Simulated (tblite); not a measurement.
**Geometry relaxation of C₄H₄AlCl₃O₂**

System: C₄H₄AlCl₃O₂, SMILES ClC(Cl)(Cl)C1=C[O][AlH2-][O+]=C1.
Method: GFN2-xTB geometry optimisation, gas phase (tblite 0.8.0).

It belongs to a series of runs on one base structure; here: H on C replaced by CCl3.

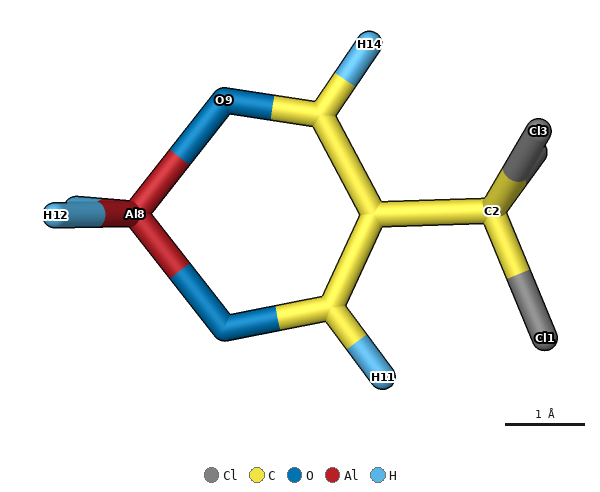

The structure as given in the input (stick view, seen on its broad side; atoms are numbered from 1 in the order of the input). Sticks mark near contacts. Bond lengths as drawn: Al–H 1.59 to 1.61 Å, Al–O 1.85 to 1.86 Å, C–C 1.31 to 1.51 Å, C–Cl 1.75 to 1.80 Å, C–H 1.10 Å and C–O 1.25 to 1.38 Å.

**Key numbers**

```json
{"quantity": "outcome", "value": "converged"}
{"quantity": "total energy", "value": "−912.4925 eV"}
{"quantity": "hardware", "value": "1 CPU thread, shared host"}
{"quantity": "wall time", "value": "1 s"}
{"quantity": "peak memory", "value": "0.18 GiB"}
```

**Input file**
```
{"job": {"kind": "relax", "xc": "GFN2-xTB", "basis": "xTB"}, "charge": 0, "multiplicity": 1}
Cl    -2.743200    -1.588300    -0.454800
C     -2.080600     0.022000    -0.199000
Cl    -2.626300     1.194900    -1.370500
Cl    -2.686800     0.562500     1.407400
C     -0.573400    -0.036000    -0.072900
C     -0.021100    -1.215800    -0.196900
O      1.334300    -1.488100    -0.130800
Al     2.471200    -0.042800     0.156000
O      1.326100     1.401900     0.257600
C      0.093400     1.220300     0.142300
H     -0.672600    -2.090100    -0.362100
H      3.540700     0.095500    -1.008200
H      3.162300    -0.163500     1.602600
H     -0.524600     2.127100     0.207300
```

The first line tells a small driver script what to run in tblite; the rest is the geometry in Å.

Launch command:
```bash
OMP_NUM_THREADS=1 python <driver script> task.json out
```

**The program's output**
```
step      E/eV     max force
  0    -911.47276    6.682
  1    -911.97052    2.358
  2    -912.11480    1.163
  3    -912.25864    1.600
  4    -912.33421    1.020
  5    -912.40893    0.639
  6    -912.44434    0.496
  7    -912.46587    0.367
  8    -912.47494    0.210
  9    -912.48021    0.200
 10    -912.48378    0.186
 11    -912.48640    0.120
 12    -912.48773    0.070
 13    -912.48851    0.075
 14    -912.48903    0.051
 15    -912.48947    0.053
 16    -912.48984    0.044
 17    -912.49011    0.044
 18    -912.49030    0.035
 19    -912.49044    0.036
 20    -912.49057    0.030
 21    -912.49068    0.026
 22    -912.49077    0.026
 23    -912.49085    0.031
 24    -912.49092    0.021
 25    -912.49097    0.018
 26    -912.49101    0.016
 27    -912.49105    0.024
 28    -912.49111    0.025
 29    -912.49117    0.019
 30    -912.49123    0.017
 31    -912.49127    0.019
 32    -912.49131    0.020
 33    -912.49136    0.025
 34    -912.49146    0.032
 35    -912.49159    0.037
 36    -912.49174    0.032
 37    -912.49186    0.024
 38    -912.49193    0.021
 39    -912.49199    0.020
 40    -912.49205    0.020
 41    -912.49210    0.019
 42    -912.49214    0.017
 43    -912.49217    0.017
 44    -912.49221    0.017
 45    -912.49227    0.026
 46    -912.49234    0.025
 47    -912.49240    0.020
 48    -912.49244    0.015
 49    -912.49247    0.016
 50    -912.49249    0.016
 51    -912.49252    0.012
 52    -912.49254    0.010
```

**Trajectory as extended XYZ (Å, eV, eV/Å), 7 of the 53 frames kept, from step=0 to step=52**
```
14
Properties=species:S:1:pos:R:3:forces:R:3 step=0 energy=-911.47276
Cl   -2.7432   -1.5883   -0.4548   -1.0090   0.1400  -0.3810
C    -2.0806    0.0220   -0.1990    0.2720  -0.0150   0.9320
Cl   -2.6263    1.1949   -1.3705   -0.1020   0.0270  -0.4680
Cl   -2.6868    0.5625    1.4074   -0.2040   0.1210   0.2710
C    -0.5734   -0.0360   -0.0729   -1.6140   3.4750  -0.0870
C    -0.0211   -1.2158   -0.1969    5.3420  -4.0120  -0.1200
O     1.3343   -1.4881   -0.1308   -3.5270   2.0020  -0.0280
Al    2.4712   -0.0428    0.1560    1.7740  -1.1020   0.3380
O     1.3261    1.4019    0.2576   -0.3890  -0.8970  -0.2240
C     0.0934    1.2203    0.1423    0.0300  -0.1470  -0.0380
H    -0.6726   -2.0901   -0.3621    0.8580   0.1220   0.0540
H     3.5407    0.0955   -1.0082   -0.6690   0.1990   0.0950
H     3.1623   -0.1635    1.6026   -0.5860   0.2150  -0.3480
H    -0.5246    2.1271    0.2073   -0.1750  -0.1270   0.0040
14
Properties=species:S:1:pos:R:3:forces:R:3 step=9 energy=-912.48021
Cl   -2.8775   -1.5231   -0.4993   -0.0720  -0.0540   0.0100
C    -2.1288    0.0350   -0.1431    0.0680  -0.0120   0.0460
Cl   -2.6519    1.1811   -1.4009   -0.0690   0.1270  -0.0070
Cl   -2.7388    0.5907    1.4524   -0.0510   0.0370  -0.0770
C    -0.6357   -0.0167   -0.0938   -0.0570   0.0600   0.0170
C     0.0763   -1.2071   -0.1965   -0.0660  -0.1650   0.0220
O     1.3278   -1.3024   -0.1109    0.0220  -0.0190  -0.0230
Al    2.6206   -0.0641    0.1947    0.1720   0.0730   0.0700
O     1.3232    1.2315    0.2135   -0.0200   0.1060  -0.0350
C     0.0758    1.1735    0.1180    0.0020  -0.0220   0.0390
H    -0.4981   -2.1255   -0.3530    0.0670  -0.1400  -0.0260
H     3.4845    0.1019   -1.0683   -0.0370  -0.0090   0.0380
H     3.1189   -0.1803    1.6509    0.0040  -0.0210  -0.0720
H    -0.4970    2.1051    0.2141    0.0370   0.0380  -0.0040
14
Properties=species:S:1:pos:R:3:forces:R:3 step=17 energy=-912.49011
Cl   -2.8933   -1.5177   -0.4975    0.0020  -0.0100  -0.0100
C    -2.1313    0.0368   -0.1422   -0.0090   0.0000   0.0140
Cl   -2.6621    1.2019   -1.3896    0.0210   0.0190  -0.0220
Cl   -2.7603    0.6061    1.4372   -0.0020   0.0110   0.0190
C    -0.6383   -0.0262   -0.0882   -0.0300   0.0110   0.0010
C     0.0781   -1.2207   -0.1933    0.0000  -0.0120   0.0070
O     1.3317   -1.2951   -0.1098    0.0000  -0.0130   0.0030
Al    2.6283   -0.0490    0.2002    0.0410  -0.0120   0.0120
O     1.3226    1.2382    0.2047   -0.0260   0.0220  -0.0010
C     0.0741    1.1666    0.1188   -0.0120  -0.0130   0.0040
H    -0.4713   -2.1562   -0.3568    0.0040   0.0170   0.0010
H     3.4830    0.1018   -1.0643    0.0080   0.0090  -0.0090
H     3.1324   -0.1893    1.6462    0.0150  -0.0050  -0.0090
H    -0.4943    2.1022    0.2125   -0.0130  -0.0240  -0.0100
14
Properties=species:S:1:pos:R:3:forces:R:3 step=26 energy=-912.49101
Cl   -2.8969   -1.5145   -0.5007   -0.0060   0.0030  -0.0040
C    -2.1334    0.0377   -0.1405   -0.0130  -0.0030   0.0030
Cl   -2.6498    1.2077   -1.3918    0.0060  -0.0040  -0.0070
Cl   -2.7653    0.6116    1.4367   -0.0060  -0.0010   0.0000
C    -0.6415   -0.0306   -0.0820   -0.0060   0.0030  -0.0040
C     0.0770   -1.2233   -0.1890    0.0080  -0.0020   0.0040
O     1.3312   -1.2934   -0.1052    0.0080  -0.0110   0.0020
Al    2.6321   -0.0478    0.1995    0.0020   0.0000   0.0010
O     1.3174    1.2395    0.2055    0.0010   0.0060   0.0100
C     0.0693    1.1633    0.1204    0.0030  -0.0030   0.0040
H    -0.4697   -2.1591   -0.3571    0.0030   0.0050   0.0050
H     3.4870    0.1077   -1.0664   -0.0140   0.0060   0.0030
H     3.1478   -0.1945    1.6414    0.0000   0.0000  -0.0150
H    -0.5059    2.0953    0.2071    0.0140   0.0020  -0.0010
14
Properties=species:S:1:pos:R:3:forces:R:3 step=35 energy=-912.49159
Cl   -2.9037   -1.5120   -0.5080    0.0290   0.0230   0.0030
C    -2.1337    0.0374   -0.1427   -0.0140  -0.0010  -0.0040
Cl   -2.6339    1.2078   -1.4023    0.0020  -0.0160   0.0170
Cl   -2.7783    0.6144    1.4294    0.0120  -0.0030  -0.0300
C    -0.6414   -0.0332   -0.0744   -0.0220   0.0090  -0.0040
C     0.0774   -1.2262   -0.1800   -0.0090   0.0000   0.0060
O     1.3318   -1.2985   -0.0970   -0.0100   0.0060  -0.0020
Al    2.6315   -0.0483    0.1959    0.0270  -0.0010   0.0150
O     1.3167    1.2349    0.2229   -0.0080   0.0120  -0.0020
C     0.0692    1.1617    0.1272    0.0000  -0.0140   0.0070
H    -0.4705   -2.1615   -0.3477    0.0000   0.0070   0.0060
H     3.4702    0.1266   -1.0786   -0.0150   0.0000   0.0000
H     3.1672   -0.2002    1.6296   -0.0020  -0.0030  -0.0140
H    -0.5032    2.0967    0.2034    0.0100  -0.0190   0.0030
14
Properties=species:S:1:pos:R:3:forces:R:3 step=43 energy=-912.49217
Cl   -2.8970   -1.5111   -0.5181   -0.0020   0.0090   0.0000
C    -2.1332    0.0391   -0.1486   -0.0020  -0.0020  -0.0040
Cl   -2.6204    1.2072   -1.4145   -0.0010  -0.0100   0.0000
Cl   -2.7919    0.6215    1.4140    0.0040  -0.0030  -0.0060
C    -0.6423   -0.0347   -0.0674   -0.0030   0.0070  -0.0040
C     0.0748   -1.2287   -0.1681    0.0020   0.0020  -0.0010
O     1.3294   -1.2999   -0.0868    0.0000  -0.0110   0.0030
Al    2.6322   -0.0498    0.1936    0.0080   0.0010   0.0040
O     1.3169    1.2307    0.2435   -0.0070   0.0050  -0.0010
C     0.0707    1.1579    0.1373   -0.0070   0.0070  -0.0020
H    -0.4742   -2.1639   -0.3315    0.0090  -0.0010   0.0050
H     3.4417    0.1484   -1.0957    0.0020  -0.0070  -0.0050
H     3.1930   -0.2103    1.6149    0.0040  -0.0070  -0.0020
H    -0.5004    2.0933    0.2052   -0.0070   0.0080   0.0130
14
Properties=species:S:1:pos:R:3:forces:R:3 step=52 energy=-912.49254
Cl   -2.8953   -1.5112   -0.5250    0.0000  -0.0020   0.0010
C    -2.1328    0.0394   -0.1565   -0.0020  -0.0020  -0.0030
Cl   -2.6163    1.2029   -1.4276    0.0030   0.0000  -0.0010
Cl   -2.7966    0.6253    1.4023   -0.0030   0.0010   0.0010
C    -0.6420   -0.0328   -0.0696   -0.0040   0.0060   0.0070
C     0.0758   -1.2274   -0.1608   -0.0040   0.0020  -0.0050
O     1.3299   -1.2990   -0.0763   -0.0060  -0.0040   0.0000
Al    2.6328   -0.0479    0.1917    0.0040   0.0050   0.0030
O     1.3143    1.2327    0.2538    0.0040  -0.0020   0.0050
C     0.0680    1.1598    0.1445    0.0040   0.0010  -0.0040
H    -0.4732   -2.1640   -0.3158    0.0040  -0.0010   0.0020
H     3.4258    0.1516   -1.1081    0.0040  -0.0030  -0.0030
H     3.2132   -0.2242    1.6035   -0.0040   0.0040  -0.0060
H    -0.5043    2.0943    0.2216   -0.0020  -0.0050   0.0050
```

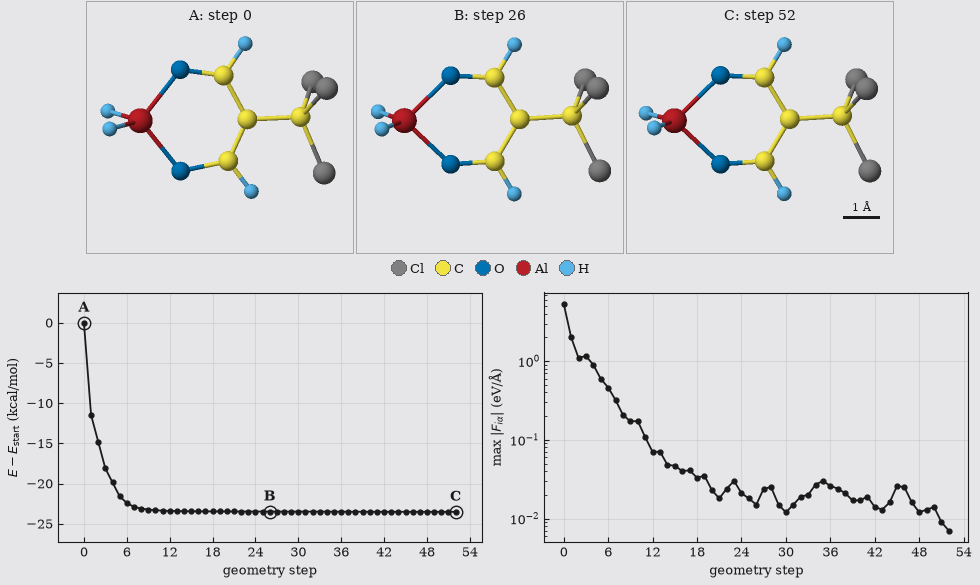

Frames of the relaxation (ball-and-stick view, seen at a tilt) above the curves, on which the letters mark them (steps are counted from 0).

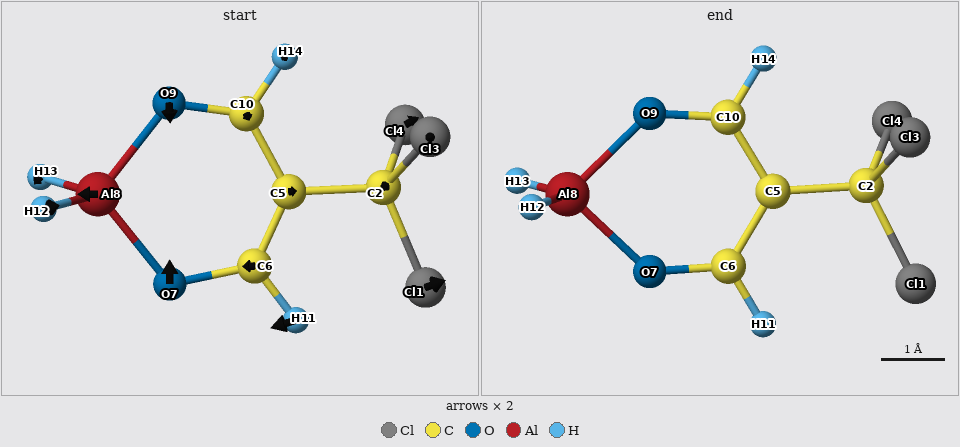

Before (left) and after (right) the relaxation, at one scale (ball-and-stick view, seen at a tilt). The black arrows give the displacements, magnified 2 times. After 52 geometry steps the energy has fallen by 23.5 kcal/mol. Largest force component: 5.3 eV/Å at the start, 0.007 eV/Å at the end. H11 moves most after the best rigid fit: 0.22 Å. By element the largest moves are H 0.22 Å, O 0.20 Å, Cl 0.18 Å, Al 0.17 Å, C 0.10 Å. Among the contacts that change: C6–O7 1.384 → 1.259 Å, C5–C6 1.309 → 1.397 Å, Al8–H13 1.608 → 1.537 Å, Al8–H12 1.587 → 1.536 Å. Among the angles that change: C6–O7–Al8 116.9° → 133.0°, O7–Al8–O9 103.7° → 88.3°, H12–Al8–H13 112.1° → 126.7°. (Atoms are counted from 1 in the order of the input.)

Hardware used: one thread of Arm Neoverse N1. The machine was shared with other jobs.
